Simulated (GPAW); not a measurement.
**Property calculation of SnH3O2**

SnH3O2, multiplicity 2, SMILES [OH][SnH][OH], computed with PBE/dzp, UKS, scalar-relativistic datasets (GPAW 26.7.0).

The geometry comes from this level: PBE0-D4/def2-TZVP.

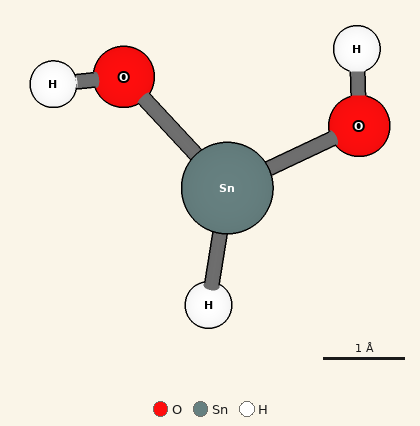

*The structure as given in the input (ball-and-stick view, seen on its broad side). Sticks mark near contacts.*

Bond lengths as drawn: H–O 0.96 Å, H–Sn 1.75 Å and O–Sn 1.96 to 1.98 Å.

Input file (run.py)
```python
import numpy as np
from ase.io import read
from ase.units import Debye
from gpaw import GPAW

# Atomic positions
molecule = read("run.xyz")
molecule.center(vacuum=4.5)
molecule.set_initial_magnetic_moments([0.333333, 0.333333, 0.333333, 0.0, 0.0, 0.0])

# Ground state
dft = GPAW(mode="lcao",
           symmetry="off",
           xc="PBE",
           occupations={"name": "fermi-dirac", "width": 0.0, "fixmagmom": True},
           h=0.18,
           basis="dzp",
           maxiter=150,
           txt="-")
molecule.calc = dft

energy = molecule.get_potential_energy()
print(f"Energy: {energy:.5f} eV")
forces = molecule.get_forces()
print("Forces (eV/Ang)")
for symbol, f in zip(molecule.symbols, forces):
    print(f'{symbol:2} {f[0]:9.4f} {f[1]:9.4f} {f[2]:9.4f}')
dipole = molecule.get_dipole_moment() / Debye
print(f"Dipole                  {np.linalg.norm(dipole):.3f} D")
print("Moments:", molecule.get_magnetic_moments().round(3))
```

File run.xyz
```
6

O     -1.248300    -0.684700    -0.233400
Sn     0.417000     0.302500    -0.639600
O      1.413900    -0.038300     1.016700
H     -1.852000    -0.783400    -0.973600
H      0.128600     2.026100    -0.624300
H      1.182700    -0.886000     1.408100
```

Machine: 1 thread of AMD EPYC (Zen 3), 189 GiB of memory available, shared host.

Launched with:
```bash
python3 run.py
```

What the program printed
```
__  _  _
 | _ |_)|_||  |
 |__||  | ||/\| - 26.7.0

units:  Angstrom and eV
cores:  1
OpenMP: False

Versions:
  Python: 3.12.14
  ASE:    3.29.0
  Numpy:  2.5.5
  Scipy:  1.18.1
  Libxc:  7.0.0

Input parameters:
  mode=LCAO(),
  basis={'default': 'dzp'},
  h=0.18,
  maxiter=150,
  occupations=Occupations(name='fermi-dirac', width=0.0, fixmagmom=True),
  symmetry=Symmetry(point_group=False, time_reversal=False),
  xc=XC(name='PBE')
        .-----------------------------.
       /|                             |
      / |                             |
     /  |                             |
    /   |                             |
   /    |                             |
  /     |                             |
 *      |                             |
 |      |                             |
 |      |                             |
 |      |             HO              |
 |      |            H                |
 |      |       O    Sn               |
 |      |      H                      |
 |      .-----------------------------.
 |     /                             /
 |    /                             /
 |   /                             /
 |  /                             /
 | /                             /
 |/                             /
 *-----------------------------*

Atoms  # Å, Bohr magnetons
|   | symbol |        x |        y |        z |    initial magnetic moments |
|---|--------|----------|----------|----------|-----------------------------|
| 0 |      O | 5.103700 | 4.701300 | 5.240200 | ( 0.0000,  0.0000,  0.3333) |
| 1 |     Sn | 6.769000 | 5.688500 | 4.834000 | ( 0.0000,  0.0000,  0.3333) |
| 2 |      O | 7.765900 | 5.347700 | 6.490300 | ( 0.0000,  0.0000,  0.3333) |
| 3 |      H | 4.500000 | 4.602600 | 4.500000 | ( 0.0000,  0.0000,  0.0000) |
| 4 |      H | 6.480600 | 7.412100 | 4.849300 | ( 0.0000,  0.0000,  0.0000) |
| 5 |      H | 7.534700 | 4.500000 | 6.881700 | ( 0.0000,  0.0000,  0.0000) |

Unit cell  # Å
| periodic |         x |         y |         z |   lengths |    angles |
|----------|-----------|-----------|-----------|-----------|-----------|
|       no | 12.265900 |  0.000000 |  0.000000 | 12.265900 | 90.000000 |
|       no |  0.000000 | 11.912100 |  0.000000 | 11.912100 | 90.000000 |
|       no |  0.000000 |  0.000000 | 11.381700 | 11.381700 | 90.000000 |

Number of symmetries: 1
Symmetry operations  # r_c * U_cc + t_c -> r_c
|   | kind |            matrix            |
|---|------|------------------------------|
| 0 |  E   |  1, 0, 0,  0, 1, 0,  0, 0, 1 |

BZ-sampling:
  Number of BZ points: 1
  Number of IBZ points: 1

  Monkhorst-Pack size: [1, 1, 1]
  Monkhorst-Pack shift: [0, 0, 0]

K-points  # in reciprocal-cell coordinates
|   |                                coordinates |     weight |
|---|--------------------------------------------|------------|
| 0 | (  0.00000000,   0.00000000,   0.00000000) | 1.00000000 |

basis functions: 64
Spin-components: 2 (collinear spins)
Bands:           20
Projectors:      25
Spin-degeneracy: 1
Datatype:        <class 'float'>

  Storage: CPU
  Wave functions: 20_480 bytes (20_480 per core)

Parallelization:
  kpt:    1
  domain: 1
  band:   1

Density:
  Valence electrons: 29.0
  Components: 2
  Grid points: [68 68 64]
  Charge: 0.0  # |e|

Potential:
  Grid points: [68 68 64]

species:
  O:
    name:    Oxygen
    Z:       8.0
    valence: 6
    core:    2
    charge:  0.0  # [|e|]
    file:    O.PBE.gz
    compensation charges:
      type: gauss
      rc: 0.21  # [Å]
      lmax: 2
    cutoffs:
      filter: 1.17  # [Å]
      core: 0.83  # [Å]
    projectors
    | kind |    occ | energy [eV] | rcut [Å] |
    |------|--------|-------------|----------|
    |   2s |  2.000 |     -23.961 |    0.688 |
    |   2p |  4.000 |      -9.029 |    0.598 |
    |    s |        |       3.251 |    0.688 |
    |    p |        |      18.182 |    0.598 |
    |    d |        |       0.000 |    0.619 |

    LCAO basis set for O:
      Name: dzp
      File: O.dzp.basis.gz
      Number of radial functions: 5
      Number of spherical harmonics: 13
        l=0, rc=4.3438 Bohr: 2s-sz confined orbital
        l=1, rc=5.3906 Bohr: 2p-sz confined orbital
        l=0, rc=2.2969 Bohr: 2s-dz split-valence wave
        l=1, rc=2.8906 Bohr: 2p-dz split-valence wave
        l=2, rc=5.3906 Bohr: d-type Gaussian polarization
      Number of RI-basis functions 0

  Sn:
    name:    Tin
    Z:       50.0
    valence: 14
    core:    36
    charge:  0.0  # [|e|]
    file:    Sn.PBE.gz
    compensation charges:
      type: gauss
      rc: 0.38  # [Å]
      lmax: 2
    cutoffs:
      filter: 2.23  # [Å]
      core: 2.35  # [Å]
    projectors
    | kind |    occ | energy [eV] | rcut [Å] |
    |------|--------|-------------|----------|
    |   5s |  2.000 |     -10.538 |    1.201 |
    |   5p |  2.000 |      -3.696 |    1.270 |
    |   4d | 10.000 |     -25.845 |    1.185 |
    |    s |        |      16.674 |    1.201 |
    |    p |        |      23.515 |    1.270 |
    |    d |        |       1.367 |    1.185 |

    LCAO basis set for Sn:
      Name: dzp
      File: Sn.dzp.basis.gz
      Number of radial functions: 7
      Number of spherical harmonics: 23
        l=0, rc=7.1250 Bohr: 5s-sz confined orbital
        l=1, rc=9.5469 Bohr: 5p-sz confined orbital
        l=2, rc=4.0625 Bohr: 4d-sz confined orbital
        l=0, rc=4.1250 Bohr: 5s-dz split-valence wave
        l=1, rc=5.6719 Bohr: 5p-dz split-valence wave
        l=2, rc=2.5938 Bohr: 4d-dz split-valence wave
        l=2, rc=9.5469 Bohr: d-type Gaussian polarization
      Number of RI-basis functions 0

  H:
    name:    Hydrogen
    Z:       1.0
    valence: 1
    core:    0
    charge:  0.0  # [|e|]
    file:    H.PBE.gz
    compensation charges:
      type: gauss
      rc: 0.15  # [Å]
      lmax: 2
    cutoffs:
      filter: 0.85  # [Å]
      core: 0.53  # [Å]
    projectors
    | kind |    occ | energy [eV] | rcut [Å] |
    |------|--------|-------------|----------|
    |   1s |  1.000 |      -6.494 |    0.476 |
    |    s |        |      20.717 |    0.476 |
    |    p |        |       0.000 |    0.476 |

    LCAO basis set for H:
      Name: dzp
      File: H.dzp.basis.gz
      Number of radial functions: 3
      Number of spherical harmonics: 5
        l=0, rc=6.4219 Bohr: 1s-sz confined orbital
        l=0, rc=3.6094 Bohr: 1s-dz split-valence wave
        l=1, rc=6.4219 Bohr: p-type Gaussian polarization
      Number of RI-basis functions 0

Reference energy: -172129.868396  # eV

eigensolver:
  <gpaw.new.lcao.eigensolver.LCAOEigensolver object at 0x7f31a9975c10>
density mixing:
  MSR1-Mixer
  Pratt-step length: 0.05
  Maximum mixing coefficient: 0.75
  Old densities: 10
  SVD Regularization: 0.005
  Good broyden scale: 1.0
  Trust region scale: 1.0
  Backstep threshold: 4.0
  History deletion threshold: 6.0
  Fourier metric: weight=20.0, sigma=0.015

occupation numbers:
  Fixed magnetic moment: 1.000
  # Zero width

FastPoissonSolver using
    Stencil: 6*3+1=19 point O(h^6) finite-difference Laplacian
    FFT axes: []
    FST axes: [np.int64(2), np.int64(0), np.int64(1)]

xc functional:
  name: PBE with 2 nearest neighbor stencil
interpolation: tri-quintic # 5. degree polynomial

        .-----------------------------.
       /|                             |
      / |                             |
     /  |                             |
    /   |                             |
   /    |                             |
  /     |                             |
 *      |                             |
 |      |                             |
 |      |                             |
 |      |             HO              |
 |      |            H                |
 |      |       O    Sn               |
 |      |      H                      |
 |      .-----------------------------.
 |     /                             /
 |    /                             /
 |   /                             /
 |  /                             /
 | /                             /
 |/                             /
 *-----------------------------*

Atoms  # Å, Bohr magnetons
|   | symbol |        x |        y |        z |    initial magnetic moments |
|---|--------|----------|----------|----------|-----------------------------|
| 0 |      O | 5.103700 | 4.701300 | 5.240200 | ( 0.0000,  0.0000,  0.3333) |
| 1 |     Sn | 6.769000 | 5.688500 | 4.834000 | ( 0.0000,  0.0000,  0.3333) |
| 2 |      O | 7.765900 | 5.347700 | 6.490300 | ( 0.0000,  0.0000,  0.3333) |
| 3 |      H | 4.500000 | 4.602600 | 4.500000 | ( 0.0000,  0.0000,  0.0000) |
| 4 |      H | 6.480600 | 7.412100 | 4.849300 | ( 0.0000,  0.0000,  0.0000) |
| 5 |      H | 7.534700 | 4.500000 | 6.881700 | ( 0.0000,  0.0000,  0.0000) |

Unit cell  # Å
| periodic |         x |         y |         z |   lengths |    angles |
|----------|-----------|-----------|-----------|-----------|-----------|
|       no | 12.265900 |  0.000000 |  0.000000 | 12.265900 | 90.000000 |
|       no |  0.000000 | 11.912100 |  0.000000 | 11.912100 | 90.000000 |
|       no |  0.000000 |  0.000000 | 11.381700 | 11.381700 | 90.000000 |

Number of symmetries: 1
Symmetry operations  # r_c * U_cc + t_c -> r_c
|   | kind |            matrix            |
|---|------|------------------------------|
| 0 |  E   |  1, 0, 0,  0, 1, 0,  0, 0, 1 |

BZ-sampling:
  Number of BZ points: 1
  Number of IBZ points: 1

  Monkhorst-Pack size: [1, 1, 1]
  Monkhorst-Pack shift: [0, 0, 0]

K-points  # in reciprocal-cell coordinates
|   |                                coordinates |     weight |
|---|--------------------------------------------|------------|
| 0 | (  0.00000000,   0.00000000,   0.00000000) | 1.00000000 |

basis functions: 64
Spin-components: 2 (collinear spins)
Bands:           20
Projectors:      25
Spin-degeneracy: 1
Datatype:        <class 'float'>

  Storage: CPU
  Wave functions: 20_480 bytes (20_480 per core)

Parallelization:
  kpt:    1
  domain: 1
  band:   1

Density:
  Valence electrons: 29.0
  Components: 2
  Grid points: [68 68 64]
  Charge: 0.0  # |e|

Potential:
  Grid points: [68 68 64]

species:
  O:
    name:    Oxygen
    Z:       8.0
    valence: 6
    core:    2
    charge:  0.0  # [|e|]
    file:    O.PBE.gz
    compensation charges:
      type: gauss
      rc: 0.21  # [Å]
      lmax: 2
    cutoffs:
      filter: 1.17  # [Å]
      core: 0.83  # [Å]
    projectors
    | kind |    occ | energy [eV] | rcut [Å] |
    |------|--------|-------------|----------|
    |   2s |  2.000 |     -23.961 |    0.688 |
    |   2p |  4.000 |      -9.029 |    0.598 |
    |    s |        |       3.251 |    0.688 |
    |    p |        |      18.182 |    0.598 |
    |    d |        |       0.000 |    0.619 |

    LCAO basis set for O:
      Name: dzp
      File: O.dzp.basis.gz
      Number of radial functions: 5
      Number of spherical harmonics: 13
        l=0, rc=4.3438 Bohr: 2s-sz confined orbital
        l=1, rc=5.3906 Bohr: 2p-sz confined orbital
        l=0, rc=2.2969 Bohr: 2s-dz split-valence wave
        l=1, rc=2.8906 Bohr: 2p-dz split-valence wave
        l=2, rc=5.3906 Bohr: d-type Gaussian polarization
      Number of RI-basis functions 0

  Sn:
    name:    Tin
    Z:       50.0
    valence: 14
    core:    36
    charge:  0.0  # [|e|]
    file:    Sn.PBE.gz
    compensation charges:
      type: gauss
      rc: 0.38  # [Å]
      lmax: 2
    cutoffs:
      filter: 2.23  # [Å]
      core: 2.35  # [Å]
    projectors
    | kind |    occ | energy [eV] | rcut [Å] |
    |------|--------|-------------|----------|
    |   5s |  2.000 |     -10.538 |    1.201 |
    |   5p |  2.000 |      -3.696 |    1.270 |
    |   4d | 10.000 |     -25.845 |    1.185 |
    |    s |        |      16.674 |    1.201 |
    |    p |        |      23.515 |    1.270 |
    |    d |        |       1.367 |    1.185 |

    LCAO basis set for Sn:
      Name: dzp
      File: Sn.dzp.basis.gz
      Number of radial functions: 7
      Number of spherical harmonics: 23
        l=0, rc=7.1250 Bohr: 5s-sz confined orbital
        l=1, rc=9.5469 Bohr: 5p-sz confined orbital
        l=2, rc=4.0625 Bohr: 4d-sz confined orbital
        l=0, rc=4.1250 Bohr: 5s-dz split-valence wave
        l=1, rc=5.6719 Bohr: 5p-dz split-valence wave
        l=2, rc=2.5938 Bohr: 4d-dz split-valence wave
        l=2, rc=9.5469 Bohr: d-type Gaussian polarization
      Number of RI-basis functions 0

  H:
    name:    Hydrogen
    Z:       1.0
    valence: 1
    core:    0
    charge:  0.0  # [|e|]
    file:    H.PBE.gz
    compensation charges:
      type: gauss
      rc: 0.15  # [Å]
      lmax: 2
    cutoffs:
      filter: 0.85  # [Å]
      core: 0.53  # [Å]
    projectors
    | kind |    occ | energy [eV] | rcut [Å] |
    |------|--------|-------------|----------|
    |   1s |  1.000 |      -6.494 |    0.476 |
    |    s |        |      20.717 |    0.476 |
    |    p |        |       0.000 |    0.476 |

    LCAO basis set for H:
      Name: dzp
      File: H.dzp.basis.gz
      Number of radial functions: 3
      Number of spherical harmonics: 5
        l=0, rc=6.4219 Bohr: 1s-sz confined orbital
        l=0, rc=3.6094 Bohr: 1s-dz split-valence wave
        l=1, rc=6.4219 Bohr: p-type Gaussian polarization
      Number of RI-basis functions 0

Reference energy: -172129.868396  # eV

eigensolver:
  <gpaw.new.lcao.eigensolver.LCAOEigensolver object at 0x7f31a776c650>
density mixing:
  MSR1-Mixer
  Pratt-step length: 0.05
  Maximum mixing coefficient: 0.75
  Old densities: 10
  SVD Regularization: 0.005
  Good broyden scale: 1.0
  Trust region scale: 1.0
  Backstep threshold: 4.0
  History deletion threshold: 6.0
  Fourier metric: weight=20.0, sigma=0.015

occupation numbers:
  Fixed magnetic moment: 1.000
  # Zero width

FastPoissonSolver using
    Stencil: 6*3+1=19 point O(h^6) finite-difference Laplacian
    FFT axes: []
    FST axes: [np.int64(2), np.int64(0), np.int64(1)]

xc functional:
  name: PBE with 2 nearest neighbor stencil
interpolation: tri-quintic # 5. degree polynomial

Initialization done in: 27.924 s

convergence criteria:
- Maximum [total energy] change in last 3 cyles: 0.0005 eV / valence electron
- Maximum integral of absolute [dens]ity change: 0.0001 electrons / valence electron
- Maximum integral of absolute [eigenst]ate change: 4e-08 eV^2 / valence electron
maximum number of iterations: 150

SCF iterations
|iter     |     time |      energy | eigst |  dens |  magmom |
|---------|----------|-------------|-------|-------|---------|
|iter:   1| 00:00:29 |  -27.429026 |      c|       |  +1.0015|
|iter:   2| 00:00:35 |  -26.703216 |      c| -0.77 |  +1.0014|
|iter:   3| 00:00:39 |  -24.870357 |      c| -0.81 |  +1.0007|
|iter:   4| 00:00:44 |  -24.850666 |      c| -1.29 |  +1.0004|
|iter:   5| 00:00:49 |  -24.846668 |      c| -1.54 |  +1.0001|
|iter:   6| 00:00:55 |  -24.847068c|      c| -2.23 |  +1.0000|
|iter:   7| 00:01:01 |  -24.847277c|      c| -2.69 |  +1.0000|
|iter:   8| 00:01:06 |  -24.847339c|      c| -2.93 |  +1.0000|
|iter:   9| 00:01:11 |  -24.847363c|      c| -3.44 |  +1.0000|
|iter:  10| 00:01:17 |  -24.847365c|      c| -3.88 |  +1.0000|
|iter:  11| 00:01:23 |  -24.847366c|      c| -4.45c|  +1.0000|

Converged in 11 steps
SCF loop duration: 54.282 s (4.935 s/step)
Energy contributions relative to reference atoms: (reference = -172129.868396)

Energy contributions:
  Kinetic:          41.344758
  Coulomb:         -39.221062
  Zero:              0.390912
  External:          0.000000
  Xc:              -27.361974
  Entropy:           0.000000
  Spinorbit:         0.000000
  ----------------------------
  Free energy:     -24.847366
  Extrapolated:    -24.847366

dipole moment: (-0.122452, -0.095145, -0.423459)  # |e|*Ang

Total magnetic moment: (0.000000, 0.000000, 1.000004)

Local magnetic moments
|        x |        y |         z |
|----------|----------|-----------|
| 0.000000 | 0.000000 |  0.088487 |  # O    0
| 0.000000 | 0.000000 |  0.209971 |  # Sn   1
| 0.000000 | 0.000000 |  0.081406 |  # O    2
| 0.000000 | 0.000000 | -0.000835 |  # H    3
| 0.000000 | 0.000000 |  0.063694 |  # H    4
| 0.000000 | 0.000000 | -0.000766 |  # H    5

Fermi levels: -4.827, -3.865
Eigenvalues  # (at kpt = [0.000, 0.000, 0.000])
| band index |      eig [eV] | occ [0-1] |      eig [eV] | occ [0-1] |
|------------|---------------|-----------|---------------|-----------|
|          0 |       -26.386 |     1.000 |       -26.304 |     1.000 |
|        ... |               |           |               |           |
|          6 |       -23.244 |     1.000 |       -23.075 |     1.000 |
|          7 |       -12.942 |     1.000 |       -12.749 |     1.000 |
|          8 |       -11.232 |     1.000 |       -11.144 |     1.000 |
|          9 |        -9.822 |     1.000 |        -9.515 |     1.000 |
|         10 |        -8.226 |     1.000 |        -7.830 |     1.000 |
|         11 |        -7.688 |     1.000 |        -7.410 |     1.000 |
|         12 |        -7.089 |     1.000 |        -6.896 |     1.000 |
|         13 |        -6.746 |     1.000 |        -6.528 |     1.000 |
|         14 |        -4.827 |     1.000 |        -3.865 |     0.000 |
|         15 |        -0.566 |     0.000 |        -0.240 |     0.000 |
|         16 |        -0.073 |     0.000 |         0.174 |     0.000 |
|         17 |         1.137 |     0.000 |         1.676 |     0.000 |
|         18 |         2.468 |     0.000 |         2.609 |     0.000 |
|         19 |         2.863 |     0.000 |         2.958 |     0.000 |

Gap: 1.701 eV
Transition (v -> c):
  (s=1, k=0, n=13, [0.00, 0.00, 0.00]) -> (s=0, k=0, n=14, [0.00, 0.00, 0.00])
No difference between direct/indirect transitions
vacuum-level: 0.000  # V
Energy: -24.84737 eV

Forces  # eV/Ang
|        x |        y |        z |
|----------|----------|----------|
|  0.07800 | -0.34700 |  1.28482 |  # O    0
|  0.27353 |  0.13562 | -1.09018 |  # Sn   1
|  0.78818 |  1.10273 |  0.32740 |  # O    2
| -0.78388 | -0.09774 | -1.05272 |  # H    3
| -0.02755 |  0.33639 |  0.07965 |  # H    4
| -0.35482 | -1.15071 |  0.45539 |  # H    5

Force computation time: 1.351  # s
Forces (eV/Ang)
O     0.0780   -0.3470    1.2848
Sn    0.2735    0.1356   -1.0902
O     0.7882    1.1027    0.3274
H    -0.7839   -0.0977   -1.0527
H    -0.0275    0.3364    0.0797
H    -0.3548   -1.1507    0.4554
Dipole                  2.166 D
Moments: [ 0.088  0.21   0.081 -0.001  0.064 -0.001]
```

Key numbers

| quantity | value |
| --- | --- |
| outcome | converged |
| energy relative to the program's reference atoms | −24.8474 eV |
| basis functions | 64 |
| largest force | 1.394 eV/Å |
| dipole moment | 2.17 D |
| wall time | 86 s |
| peak memory | 1.1 GiB |
